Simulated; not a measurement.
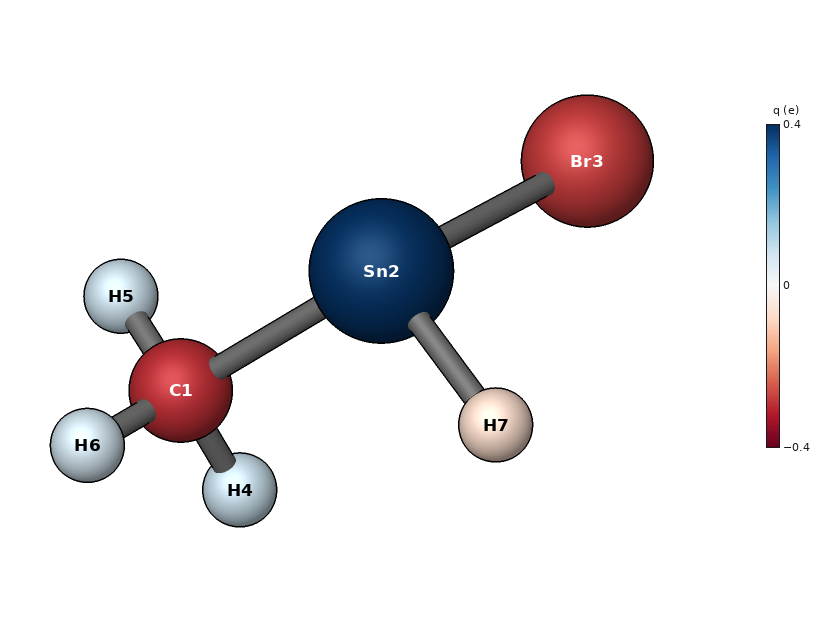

Atoms are coloured by their Mulliken charges. Charge 0, doublet. Computed geometry: PBE-D4/def2-SVP optimisation. No frequency run is at hand to confirm it as a minimum. Level of theory: UKS PBE-D4/def2-SVP, core potentials on Sn.

Give the Mulliken charges atom by atom.

```json
{"atom": "C1", "value (e)": "−0.29"}
{"atom": "Sn2", "value (e)": "0.40"}
{"atom": "Br3", "value (e)": "−0.28"}
{"atom": "H4", "value (e)": "0.09"}
{"atom": "H5", "value (e)": "0.08"}
{"atom": "H6", "value (e)": "0.07"}
{"atom": "H7", "value (e)": "−0.07"}
```

Mulliken values depend strongly on the basis set and can even reverse the polarity of a bond.

Cost: a run of the calculation behind this (7 atoms in its input) took 9 s (wall time) on 2 threads of AMD EPYC 7R13. The host was shared, and the program was a development build.
